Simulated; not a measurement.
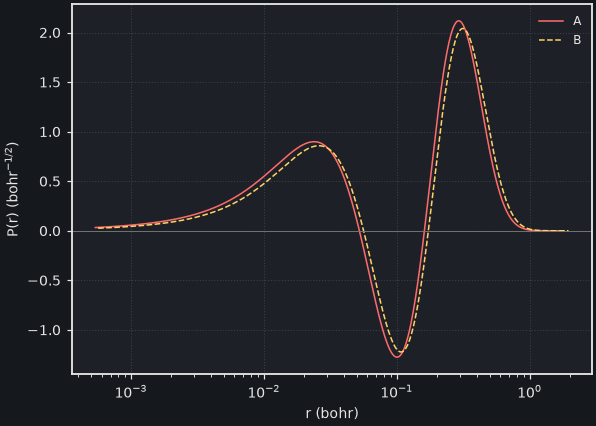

Two nuclei with the same 57 electrons, [Kr] 4d10 4f11 (open shells shared over both j by 2j + 1), were computed: Ac³²⁺; Np³⁶⁺. Theory: Dirac Kohn-Sham, PBE, spin-unpolarised, spherical densities, finite nucleus (computed with the in-house radial solver).

The plot shows P(r) = r R(r) of the 4p1/2 orbital in both runs (large components where relativistic).

> Which curve belongs to which run?

A is Np³⁶⁺ (⟨r⟩ = 0.305 bohr, eigenvalue −2436 eV); B is Ac³²⁺ (⟨r⟩ = 0.329 bohr, eigenvalue −2027 eV). The larger nuclear charge pulls the orbital in.

Run times: of two timed runs behind this, the shorter took 0.19 s of wall time and the longer 0.21 s, on one thread (processor not recorded).
